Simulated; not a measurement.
**Cu: one change and its effect**

System: Cu (Fm-3m, 1 atom in the cell).
Method of run A: DFT HSE06, scalar-relativistic, plane waves, PAW, no spin polarisation.

Text and figures count atoms from 1; the logs count them from 0 in places.

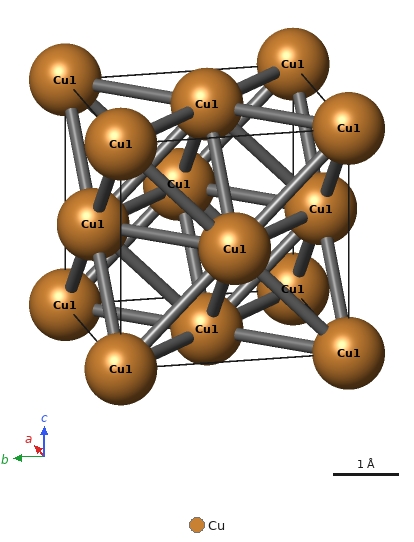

Figure 1. The structure as given in the input (ball-and-stick view of the cell 4 times as large as that of the calculation, set on its symmetry axes, seen at an oblique angle; atoms are numbered from 1 in the order of the input).

### The input, run A
```yaml
crystal:
  lattice:
    - [0.0, 1.8152003085, 1.8152003085]
    - [1.8152003085, 0.0, 1.8152003085]
    - [1.8152003085, 1.8152003085, 0.0]
  atoms:
    - { symbol: Cu, position: [0.0, 0.0, 0.0] }
basis:
  ecutwfc: 600
  ecutrho_ratio: 5
kpoints:
  mp_grid: { grid: [10, 10, 10] }
hamiltonian:
  xc: hse06
scf:
  occupations: { method: gaussian, width: 0.05 }
output:
  forces: true
  stress: true
  eigenvalues: true
```

Hardware: 4 threads of an Arm (aarch64) CPU, shared host.

### Output, shortened to warnings, some set-up lines, iterations and results (run A)
```
Warning: output.stress: scf.convergence.dr2_threshold = 1e-7 eV (the SCF's general default) is looser than the 1e-10 eV advised for a printed stress (1e-10 eV for each atom of the cell: 1). What an SCF threshold leaves in a stress goes as its square root, and in the free energy as the threshold itself, and one threshold admits the most on a small cell: of the crystals measured, under no hybrid …
Warning: output.stress: scf.exx.energy_threshold = 1e-6 eV is looser than the 1e-8 eV advised for a stress under a hybrid functional (1e-8 eV for each atom of the cell: 1). Every SCF of the exchange loop can meet its threshold on dr2 while the loop round them stops early: no threshold on dr2 bounds what that leaves in the stress. Set scf.exx.energy_threshold to 1e-8 eV or tighter. The threshold …
Basis set: ecut = 600 eV, 411 PW (Γ), exchange–correlation on 48×48×48 points (8 copies of the dense FFT grid, shifted against one another)
Symmetry: 48 space group operations
k-points: 47 of 1000
Initial density: superposition of atomic densities (neutral atoms: chi_scale 0, normalization atom), corrected by the library's trained network
[...]
SCF iter   1: F=—  HF=-6625.163964 eV  |F-HF|=—  |Δ(HF+E_count)|=         —  Δρ=8.92e-4  dr2=1.60e-5  ethr=1.77e-3  ⟨swp⟩=7.5  Hψ=3008  notcnv=0
SCF iter   2: F=—  HF=-6625.163964 eV  |F-HF|=—  |Δ(HF+E_count)|=   4.83e-7  Δρ=8.61e-4  dr2=4.24e-5  ethr=8.42e-8  ⟨swp⟩=4.0  Hψ=2057  notcnv=0
SCF iter   3: F=—  HF=-6625.163972 eV  |F-HF|=—  |Δ(HF+E_count)|=   8.27e-6  Δρ=2.68e-4  dr2=4.02e-6  ethr=8.42e-8  ⟨swp⟩=3.0  Hψ=1234  notcnv=0
SCF iter   4: F=—  HF=-6625.163971 eV  |F-HF|=—  |Δ(HF+E_count)|=   1.13e-6  Δρ=3.56e-5  dr2=5.17e-8  ethr=2.60e-10  ⟨swp⟩=3.2  Hψ=2675  notcnv=0
SCF iter   5: F=—  HF=-6625.163971 eV  |F-HF|=—  |Δ(HF+E_count)|=   5.41e-8  Δρ=2.17e-6  dr2=3.22e-10  ethr=2.60e-10  ⟨swp⟩=2.7  Hψ=1152  notcnv=0
[... 11 lines ...]
SCF iter   1: F=—  HF=-6624.165594 eV  |F-HF|=—  |Δ(HF+E_count)|=         —  Δρ=1.77e-4  dr2=1.35e-6  ethr=1.74e-6  ⟨swp⟩=3.1  Hψ=1433  notcnv=0
SCF iter   2: F=—  HF=-6624.165595 eV  |F-HF|=—  |Δ(HF+E_count)|=   4.50e-7  Δρ=4.34e-5  dr2=5.82e-8  ethr=5.54e-9  ⟨swp⟩=4.0  Hψ=1956  notcnv=0
SCF iter   3: F=—  HF=-6624.165595 eV  |F-HF|=—  |Δ(HF+E_count)|=   2.16e-7  Δρ=5.31e-6  dr2=2.06e-9  ethr=2.11e-10  ⟨swp⟩=4.0  Hψ=1664  notcnv=0
SCF iter   4: F=-6624.165595 eV  HF=-6624.165595 eV  |F-HF|=1.36e-10  |Δ(HF+E_count)|=   1.03e-8  Δρ=8.17e-7  dr2=1.69e-10  ethr=9.93e-12  ⟨swp⟩=4.0  Hψ=1931  notcnv=0
SCF 3 converged in 4 iterations: F = -6624.165595 eV  dr2 = 1.69e-10
  Residual-converged pass: ⟨swp⟩=1.1  Hψ=663  notcnv=0  max |occ|·‖R‖ = 2.4e-6 eV (tolerance 2.4e-6 eV)  dr2=1.69e-10  dr2_onsite=1.91e-10  max |Δocc| = 2.7e-19
hybrid outer 2: dexx = +4.691e-7 eV, tail = 6.14e-8 eV, Δε = 1.02e-2 eV (about 4.56e-4 eV left of the loop's levels)
hybrid SCF converged: 2 outer / 12 inner (+6 warm-up), last move |dexx| = 4.69e-7 eV, tail = 6.14e-8 eV
Stability not checked: this state was not tested for a lower state beside it, because the functional holds exact exchange (a hybrid, or Hartree-Fock), whose exchange loop this test does not read (fock_operator; see scf.lower_state_search)
Free energy (F): -6624.165595 eV
Frozen-core exchange: fock
Harris-Foulkes:  -6624.165595 eV  (|F-HF|=1.36e-10)
Internal energy: -6624.165013 eV  (E = F + TS)
E sigma→0 (E₀):  -6624.165304 eV
Entropy (-TS):   -0.000582 eV (-0.582 meV/atom)
Fermi energy:    15.946268 eV
--- Per-component energies (eV) ---
  E_band       = -421.166503
  E_kinetic    = 300.669675
  E_local      = -4101.206739  (includes V_loc(G=0)·N_el)
  E_nonlocal   = 403.164059
  E_hartree    = 1817.829935
  E_xc         = -71.250385
  E_vxc        = -91.073217  (∫ρ·V_xc dr)
  E_exx        = -108.915473  (= α·E_x^exact, valence–valence)
  E_paw        = -1581.761173  (= ΣΔE_a)
  E_vpaw       = -350.550283  (= ΣTr[D̂ρ^β])
  E_aug_tail   = 0.000079  (compensation charges beyond the density's cutoff)
  E_ewald      = -3282.469724
  E_core_change = -0.225266  (= ΣΔE_core)
  E_smearing   = -0.000582  (= −TS)
  E_closure    = 0.000000  (closes the sum)
  Σ components = -6624.165595   (vs F -6624.165595, Δ=9.09e-13)
--- Forces (eV/Å), atoms counted from 1 ---
  atom   1  Cu     0.00000000    -0.00000000     0.00000000
  max |Σ_I F_I| component: 2.63e-31 eV/Å
--- Stress (GPa, compression-positive) ---
        0.351348      -0.000000      -0.000000
       -0.000000       0.351348       0.000000
       -0.000000      -0.000000       0.351348
  P = ⅓ Tr σ = 0.3513 GPa (3.513 kbar)
```

The input of run B differs as follows (lines with − go, lines with + come):
```diff
-  xc: hse06
+  xc: pbe
```

Predict how the results change.

The total energies belong to different methods, so their difference says nothing on which is more stable or more accurate. The pressure goes from 0.35 to 0.11 GPa. The functional changes from HSE06 to PBE. The SCF takes 6 iterations against 18.

### Output, shortened to warnings, some set-up lines, iterations and results (run B)
```
Basis set: ecut = 600 eV, 411 PW (Γ), exchange–correlation on 48×48×48 points (8 copies of the dense FFT grid, shifted against one another)
Symmetry: 48 space group operations
k-points: 47 of 1000
Initial density: superposition of atomic densities (neutral atoms: chi_scale 0, normalization atom), corrected by the library's trained network
[...]
SCF iter   1: F=—  HF=-6625.163104 eV  |F-HF|=—  |Δ(HF+E_count)|=         —  Δρ=1.39e-3  dr2=1.09e-4  ethr=1.77e-3  ⟨swp⟩=5.7  Hψ=3356  notcnv=0
SCF iter   2: F=—  HF=-6625.163203 eV  |F-HF|=—  |Δ(HF+E_count)|=   9.91e-5  Δρ=7.19e-4  dr2=2.82e-5  ethr=5.72e-7  ⟨swp⟩=2.2  Hψ=1391  notcnv=0
SCF iter   3: F=—  HF=-6625.163204 eV  |F-HF|=—  |Δ(HF+E_count)|=   9.34e-7  Δρ=1.31e-4  dr2=1.13e-6  ethr=1.49e-7  ⟨swp⟩=1.7  Hψ=696  notcnv=0
SCF iter   4: F=-6625.163204 eV  HF=-6625.163204 eV  |F-HF|=5.28e-8  |Δ(HF+E_count)|=   3.38e-7  Δρ=3.45e-5  dr2=3.89e-8  ethr=5.97e-9  ⟨swp⟩=2.0  Hψ=874  notcnv=0
SCF iter   5: F=-6625.163204 eV  HF=-6625.163204 eV  |F-HF|=2.38e-10  |Δ(HF+E_count)|=   6.53e-8  Δρ=1.32e-6  dr2=8.88e-11  ethr=2.05e-10  ⟨swp⟩=2.0  Hψ=914  notcnv=0
SCF iter   6: F=-6625.163204 eV  HF=-6625.163204 eV  |F-HF|=9.09e-13  |Δ(HF+E_count)|=  2.09e-11  Δρ=3.24e-7  dr2=3.06e-12  ethr=1.00e-12  ⟨swp⟩=1.8  Hψ=2122  notcnv=0
SCF 1 converged in 6 iterations: F = -6625.163204 eV  dr2 = 3.06e-12
SCF converged after 6 iterations
Free energy (F): -6625.163204 eV
Harris-Foulkes:  -6625.163204 eV  (|F-HF|=9.09e-13)
Internal energy: -6625.162264 eV  (E = F + TS)
E sigma→0 (E₀):  -6625.162734 eV
Entropy (-TS):   -0.000939 eV (-0.939 meV/atom)
Fermi energy:    16.365346 eV
--- Per-component energies (eV) ---
  E_band       = -363.885462
  E_kinetic    = 299.698439
  E_local      = -4074.478265  (includes V_loc(G=0)·N_el)
  E_nonlocal   = 390.683070
  E_hartree    = 1794.420305
  E_xc         = -89.444949
  E_vxc        = -115.420608  (∫ρ·V_xc dr)
  E_paw        = -1663.571219  (= ΣΔE_a)
  E_vpaw       = -453.208740  (= ΣTr[D̂ρ^β])
  E_aug_tail   = 0.000079  (compensation charges beyond the density's cutoff)
  E_ewald      = -3282.469724
  E_smearing   = -0.000939  (= −TS)
  E_closure    = 0.000000  (closes the sum)
  Σ components = -6625.163204   (vs F -6625.163204, Δ=0.00e0)
--- Forces (eV/Å), atoms counted from 1 ---
  atom   1  Cu    -0.00000000     0.00000000    -0.00000000
  max |Σ_I F_I| component: 9.86e-32 eV/Å
--- Stress (GPa, compression-positive) ---
        0.113447       0.000000       0.000000
        0.000000       0.113447      -0.000000
        0.000000      -0.000000       0.113447
  P = ⅓ Tr σ = 0.1134 GPa (1.134 kbar)
```

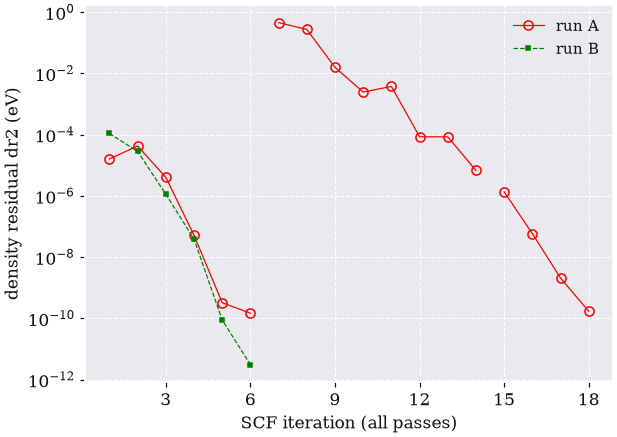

Figure 2. Convergence of the two runs: density residual dr2 against the SCF iteration. A break in a curve parts two SCF passes. Run A takes 18 iterations in all, and run B takes 6.

### The two runs side by side

```tsv
quantity	run A	run B
outcome	converged	converged
free energy per atom (eV)	−6624.1656	−6625.1632
energy per atom, smearing taken to zero (eV)	−6624.1653	−6625.1627
gap on the mesh (eV)	0.00	0.00
pressure (GPa)	0.35	0.11
largest force (eV/Å)	0.000	0.000
SCF iterations	18	6
irreducible k-points	47	47
plane waves at Γ	411	411
wall time (shared host)	20 s	0.92 s
```

For run A: Warnings: the exchange loop's threshold is looser than advised for the stress; the SCF threshold is looser than advised for the printed stress.
